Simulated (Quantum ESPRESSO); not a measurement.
# Electron bands of BiTeBr

A single layer of BiTeBr with a hexagonal cell, 3.6 Å from its lowest to its highest nuclei, with a = 4.349 Å in the plane. The plot shows bands computed with PBE and spin–orbit coupling in Quantum ESPRESSO (a plane-wave cutoff of 1197 eV). Dots are the computed points. Zero is the top of the valence band.

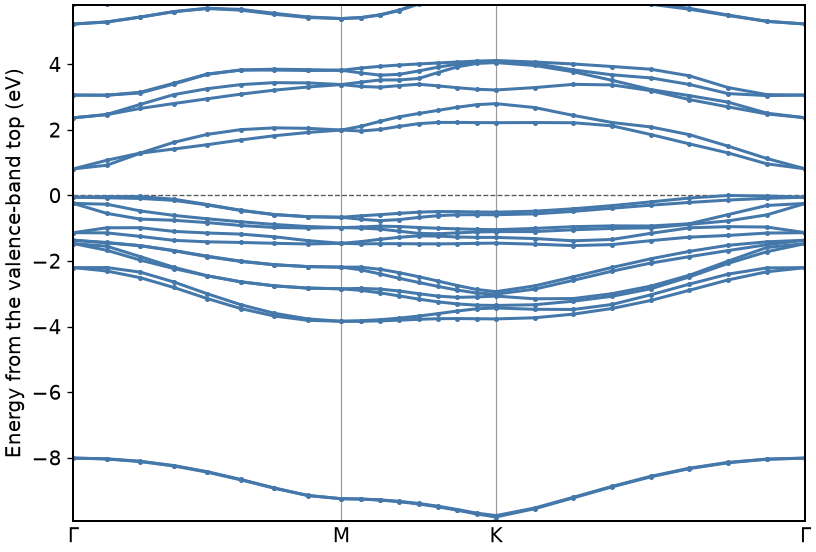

Along this path the valence-band top lies between Γ and K (about 25 % of the way from Γ) and the conduction-band bottom at Γ. That makes an indirect gap of 0.81 eV. Vertical transitions start at 0.86 eV, at Γ. PBE as a rule gives too small a gap, so the measured one is probably larger.

| point | highest filled (eV) | lowest empty (eV) | difference (eV) |
| --- | --- | --- | --- |
| Γ | −0.05 | 0.81 | 0.86 |
| M | −0.67 | 2.00 | 2.66 |
| K | −0.51 | 2.22 | 2.73 |

Measured cost of this study's runs, whether or not they are used above (Quantum ESPRESSO's pw.x, PBE, spin-orbit, BiTeBr, 3 atoms, cutoff 88 Ry), all on 16 MPI ranks of Arm Neoverse V1, shared host:

| run | k-mesh | wall time |
| --- | --- | --- |
| SCF | 9×9×1 | 1.8 min |
| bands at fixed density | – | 56 s |

Each time is that of one step. Some steps read the files of earlier runs, which need not all be listed here.

[This study's Quantum ESPRESSO runs used version 7.5.]
